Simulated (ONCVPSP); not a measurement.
**Cu: generating and testing an ONCV potential**

Task: generate the file, and judge it by its errors in other configurations, its logarithmic derivatives, its ghosts and its cutoff.

Method: ONCVPSP 4.0.1.1 (patched build), LDA (Perdew-Wang 92), scalar-relativistic.

### 1 Settings

The settings as typed:

| Item | Value |
| --- | --- |
| element | copper (Cu, Z = 29) |
| type | optimised norm-conserving Vanderbilt (ONCV) |
| frozen core | [Ne] |
| valence charge | 19 |
| reference configuration | 3s2 3p6 3d10 4s1 |
| partial waves | 3s+4s: rc 1.25 bohr, ncon 3, nbas 7, qcut 9 1/bohr, 2 projectors; 3p: rc 0.85 bohr, ncon 5, nbas 10, qcut 15.1 1/bohr, 2 projectors, debl 2.5 Ha; 3d: rc 1.10 bohr, ncon 4, nbas 8, qcut 12.1 1/bohr, 1 projector |
| local potential | polynomial inside 0.70 bohr (lpopt 5, dvloc0 4 Ha) |
| core correction | not asked for |

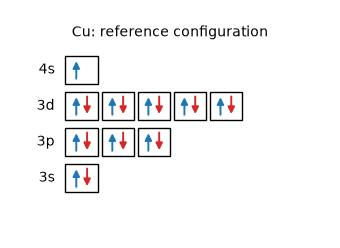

The outer shells as boxes. The arrows follow Hund's rule for the drawing; the calculation itself is spin-unpolarised.

An earlier all-electron run gives the scale for the radii.

All-electron outer shells of the reference configuration (LDA (PZ), scalar-relativistic, ld1.x):

| shell | level (eV) | outermost node (bohr) | outermost maximum (bohr) |
| --- | --- | --- | --- |
| 2p | -916.44 | – | 0.16 |
| 3s | -114.15 | 0.29 | 0.61 |
| 3p | -72.03 | 0.26 | 0.62 |
| 3d | -5.32 | – | 0.60 |
| 4s | -4.87 | 0.89 | 2.24 |
| 4p | -0.79 | 0.98 | 3.52 |

### 2 The generation run

Contents of Cu.dat:

```
# ATOM AND REFERENCE CONFIGURATION
# atsym  z   nc   nv     iexc    psfile
  Cu 29.00    3    4  -001012      upf
#
#   n    l    f
    1    0    2.00
    2    0    2.00
    2    1    6.00
    3    0    2.00
    3    1    6.00
    3    2   10.00
    4    0    1.00
#
# PSEUDOPOTENTIAL AND OPTIMIZATION
# lmax
    2
#
#   l,   rc,      ep,       ncon, nbas, qcut
    0    1.25    0.00    3    7    9.00
    1    0.85    0.00    5   10   15.10
    2    1.10    0.00    4    8   12.10
#
# LOCAL POTENTIAL
# lloc, lpopt,  rc(5),   dvloc0
    4    5    0.70    4.00
#
# VANDERBILT-KLEINMAN-BYLANDER PROJECTORs
# l, nproj, debl
    0    2    3.20
    1    2    2.50
    2    1    1.70
#
# MODEL CORE CHARGE
# icmod, fcfact, rcfact
    0    0.00    0.00
#
# LOG DERIVATIVE ANALYSIS
# epsh1, epsh2, depsh
   -6.00    5.00    0.04
#
# OUTPUT GRID
# rlmax, drl
    6.00    0.01
#
# TEST CONFIGURATIONS
# ncnf
    4
# nvcnf
#   n    l    f
    4
    3    0    2.00
    3    1    6.00
    3    2   10.00
    4    0    0.00
#
    4
    3    0    2.00
    3    1    6.00
    3    2    9.00
    4    0    0.00
#
    4
    3    0    2.00
    3    1    6.00
    3    2    8.00
    4    0    0.00
#
    4
    3    0    2.00
    3    1    6.00
    3    2    9.00
    4    0    1.00
#
```

Launch:

```sh
$ oncvpsp.x < Cu.dat > Cu.out
```

Output in Cu.out (without the consistency checks and plot data):

```text
ONCVPSP  (Optimized Norm-Conservinng Vanderbilt PSeudopotential)
scalar-relativistic version 4.0.1.1, modified

#   n    l    f        energy (Ha)
    1    0    2.00    -3.2461996E+02
    2    0    2.00    -3.8968717E+01
    2    1    6.00    -3.3678021E+01
    3    0    2.00    -4.1949477E+00
    3    1    6.00    -2.6471307E+00
    3    2   10.00    -1.9566612E-01
    4    0    1.00    -1.7853985E-01

Reference configufation results
  iterations    39
  all-electron total energy (Ha)   -1.65226354D+03

Begin loop to  construct optimized pseudo wave functions
and semi-local pseudopoentials for all angular momenta

Calculating optimized projector #   1

 for l=   0

    Fraction of norm inside rc  0.958398
    Optimizing pswf for qcut=   9.00 a_B^-1,  ecut=  40.54 Ha
    Residual kinetic energy error=  3.69D-06 Ha

    Energy error per electron        Cutoff
         Ha          eV             Ha
         0.01000     0.27211       12.33
         0.00100     0.02721       17.45
         0.00010     0.00272       31.33
         0.00001     0.00027       37.54

Calculating optimized projector #   2

 for l=   0

    Fraction of norm inside rc  0.036845
    Optimizing pswf for qcut=   9.00 a_B^-1,  ecut=  40.54 Ha
    Residual kinetic energy error=  3.30D-06 Ha

    Energy error per electron        Cutoff
         Ha          eV             Ha
         0.01000     0.27211        8.69
         0.00100     0.02721       13.26
         0.00010     0.00272       29.88
         0.00001     0.00027       37.26

WARNING wellstate: negative energy specified for n= 4 l=  1
WARNING scattering state with energy  0.25000000
WARNING will be used for the first projector

   Wellstate for l =  1  n =  4
     eigenvalue =   0.2500
     asymptotic potential =   0.7500
     half-point radius =  3.4956

Calculating optimized projector #   1

 for l=   1

    Fraction of norm inside rc  0.682916
    Optimizing pswf for qcut=  15.12 a_B^-1,  ecut= 114.29 Ha
    Residual kinetic energy error=  1.45D-05 Ha

    Energy error per electron        Cutoff
         Ha          eV             Ha
         0.01000     0.27211       34.92
         0.00100     0.02721       79.63
         0.00010     0.00272       99.06
         0.00001     0.00027      139.74

Calculating optimized projector #   2

 for l=   1

    Fraction of norm inside rc  0.033895
    Optimizing pswf for qcut=  15.12 a_B^-1,  ecut= 114.29 Ha
    Residual kinetic energy error=  1.31D-06 Ha

    Energy error per electron        Cutoff
         Ha          eV             Ha
         0.01000     0.27211       24.76
         0.00100     0.02721       35.61
         0.00010     0.00272       80.39
         0.00001     0.00027      100.19

Calculating optimized projector #   1

 for l=   2

    Fraction of norm inside rc  0.655505
    Optimizing pswf for qcut=  12.11 a_B^-1,  ecut=  73.29 Ha
    Residual kinetic energy error=  2.88D-04 Ha

    Energy error per electron        Cutoff
         Ha          eV             Ha
         0.01000     0.27211       58.06
         0.00100     0.02721       67.76
         0.00010     0.00272      129.41
         0.00001     0.00027      256.95

Construct Vanderbilt / Kleinmman-Bylander projectors

B matrix Hermiticity error, ll=   0
   1   2    4.2434E-04

  Orthonormal projector coefficients  1.5614E+01  2.3642E+00

B matrix Hermiticity error, ll=   1
   1   2    3.5875E-04

  Orthonormal projector coefficients  9.9561E+00  8.9367E-01

Pseudoatom total energy -194.865689

Diagnostic tests using Vanderbilt-Kleinman-Bylander pseudopotentials
  1 or more projectors used as specified by nproj input data

   l    rcore       rmatch      e in        delta e   norm test  slope test

   0   1.2513936   1.2893886  -4.1949477   0.0000200   1.0002497   1.0002309
   0   1.2513936   1.2893886  -0.1785398   0.0000068   1.0000573   1.0000328

   1   0.8533421   0.8792514  -2.6471307  -0.0000376   1.0002154   1.0002817
   1   0.8533421   0.8792514   0.2500000   0.0000672   1.0004756   1.0004756

   2   1.1036626   1.1371722  -0.1956661  -0.0000033   1.0000008   1.0000062

 Testing for bound ghosts
   n   l    E NL Schr. Eq   E Basis Diag.   E Cutoff

   1   0       -4.194928       -4.194925    121.50
   2   0       -0.178533       -0.011749    121.50

   2   1       -2.647168       -2.644697    686.32

   3   2       -0.195669       -0.180227    211.76

 Testing for highly-localized positive-energy ghosts
       l    <radius>/rc     E Basis Diag.   E Cutoff

Test configuration 0

   n   l     f        eae           eps        diff
   1   0  2.0000 -324.61996195
   2   0  2.0000  -38.96871653
   2   1  6.0000  -33.67802090
   3   0  2.0000   -4.19494765   -4.19492765    2.00D-05
   3   1  6.0000   -2.64713068   -2.64716831   -3.76D-05
   3   2 10.0000   -0.19566612   -0.19566940   -3.28D-06
   4   0  1.0000   -0.17853985   -0.17853306    6.78D-06

    Total energies and differences
      AE_ref= -1.65226354D+03  AE_tst= -1.65226354D+03  dif=  0.00D+00
      PS_ref= -1.94865689D+02  PS_tst= -1.94865689D+02  dif=  1.71D-13
      PSP excitation error= -1.71D-13

Test configuration 1

   n   l     f        eae           eps        diff
   1   0  2.0000 -324.93950587
   2   0  2.0000  -39.27851046
   2   1  6.0000  -33.98869132
   3   0  2.0000   -4.51415194   -4.51336655    7.85D-04
   3   1  6.0000   -2.96742625   -2.96686220    5.64D-04
   3   2 10.0000   -0.51474213   -0.51473139    1.07D-05

    Total energies and differences
      AE_ref= -1.65226354D+03  AE_tst= -1.65195377D+03  dif=  3.10D-01
      PS_ref= -1.94865689D+02  PS_tst= -1.94556021D+02  dif=  3.10D-01
      PSP excitation error=  9.51D-05

Test configuration 2

   n   l     f        eae           eps        diff
   1   0  2.0000 -325.56606652
   2   0  2.0000  -39.91728589
   2   1  6.0000  -34.62600406
   3   0  2.0000   -5.13741963   -5.13898000   -1.56D-03
   3   1  6.0000   -3.58579148   -3.58688364   -1.09D-03
   3   2  9.0000   -1.10195248   -1.10247351   -5.21D-04

    Total energies and differences
      AE_ref= -1.65226354D+03  AE_tst= -1.65115671D+03  dif=  1.11D+00
      PS_ref= -1.94865689D+02  PS_tst= -1.93758641D+02  dif=  1.11D+00
      PSP excitation error= -2.18D-04

Test configuration 3

psatom: WARNING lschvkbb convergence error n,l,iter=   3   2   3
ea(ii),et,emin,emax -1.956694E-01 -2.152363E-01 -2.152363E-01 -2.152363E-01
run_config: WARNING for fully non-local PS atom, stg. 1
 WARNING no output for configuration 4

Test configuration 4

   n   l     f        eae           eps        diff
   1   0  2.0000 -325.16106617
   2   0  2.0000  -39.52375954
   2   1  6.0000  -34.23148671
   3   0  2.0000   -4.73655869   -4.73809227   -1.53D-03
   3   1  6.0000   -3.18461242   -3.18580842   -1.20D-03
   3   2  9.0000   -0.70584087   -0.70599421   -1.53D-04
   4   0  1.0000   -0.51184258   -0.51195202   -1.09D-04

    Total energies and differences
      AE_ref= -1.65226354D+03  AE_tst= -1.65182606D+03  dif=  4.37D-01
      PS_ref= -1.94865689D+02  PS_tst= -1.94428139D+02  dif=  4.38D-01
      PSP excitation error= -7.06D-05
```

Wall time 2.6 s (1 thread of AMD EPYC 9R45, shared host).

The projector energies used in the p channel were -2.647, 0.250 Ha; the program set a typed value aside.

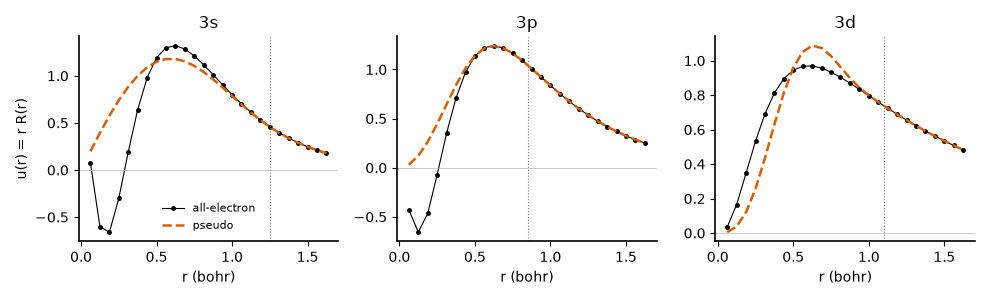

All-electron and pseudo partial waves (3s, 3p, 3d), with the matching radii dotted. The curves join 26 sampled radii, too few to resolve the innermost nodes.

### 3 The configuration tests of the same run

1 test gave no usable energy difference (3s2 3p6 3d8 4s0).

Excitation and ionisation energies from 3s2 3p6 3d10 4s1, with the error of the potential.

```csv
valence configuration,charge,ΔE all-electron (eV),error AE − PS (meV)
3s2 3p6 3d10 4s0,+1,8.429,+2.6
3s2 3p6 3d9 4s0,+2,30.118,-5.9
3s2 3p6 3d9 4s1,+1,11.904,-1.9
```

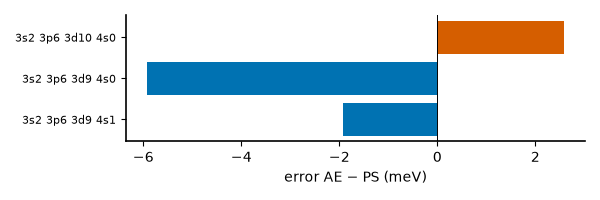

Error of the potential in each test configuration.

### 4 Logarithmic derivatives

Taken from the files of the generation run. The phase is arctan(r·R′/R) of the radial function R, unwrapped, with energies in Ha. A pole is an energy at which the radial function vanishes at the test radius. The pseudo phase is shifted by a multiple of π to meet the all-electron one at the reference energy. Levels narrower than the energy grid can be missing from the poles. The last column is the largest difference on the grid between −0.5 and +0.5 Ha.

```tsv
channel	radius (bohr)	reference (Ha)	poles AE	poles PS	window around the reference with phases within 0.05 rad (Ha)	largest difference near zero (rad)
s	1.27	-0.18	-3.65	-3.65	the whole range	0.000
p	0.86	-2.65	1.92	1.92	the whole range	0.000
d	1.12	-0.20	1.30	1.35	below 3.2	0.003
```

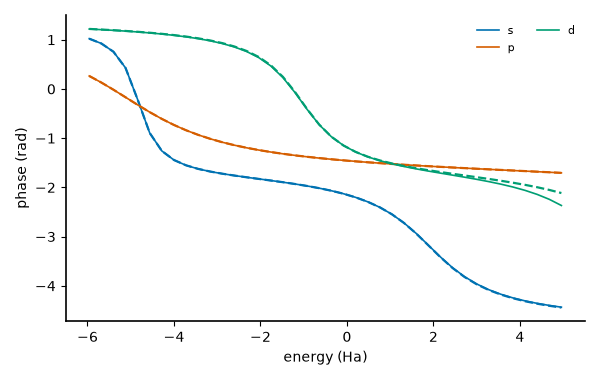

Phases by channel: all-electron solid, pseudo dashed.

### 5 Plane-wave cutoff and ghosts

From the same output: the cutoffs (Ha) at which the residual kinetic energy of the hardest occupied pseudo-wave falls to 1 and 0.1 mHa per electron are 80 Ha and 129 Ha.

The program's own ghost test: no bound ghost flagged; no localised positive-energy state flagged.

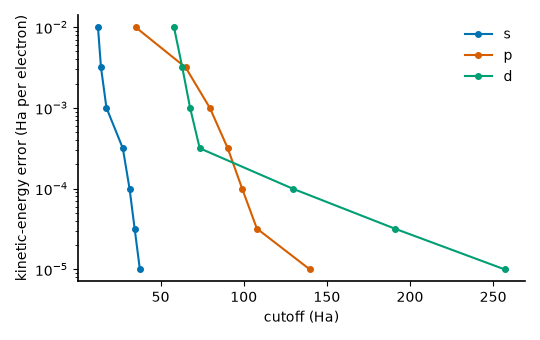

Convergence profile of the first projector's wave in each channel.

### 6 What came out

| quantity | value |
| --- | --- |
| cutoffs for 1 and 0.1 mHa per electron, occupied waves | 80 Ha and 129 Ha |
| bound ghosts | none found |
| GHOST(+) flags | none at low energy |
| largest test error (AE − PS) | -5.9 meV, for 3s2 3p6 3d9 4s0 (1 test unsolved) |
| largest phase difference near zero energy, channels read | 0.003 rad |
| projector energies reset by the program | p: -2.647, 0.250 Ha |

What this shows: By total energies transferability is good where solved: the largest error is 5.9 meV on 30.1 eV, for 3s2 3p6 3d9 4s0. Of the tests 1 gave no usable energy difference, which is a warning in itself. The potential is very hard: the looser tolerance needs 80 Ha. At the looser tolerance the 3p wave is the slowest; 3d needs 68 Ha. No bound ghost shows below the valence levels. Near zero energy the phases of the channels with partial waves agree within 0.003 rad.
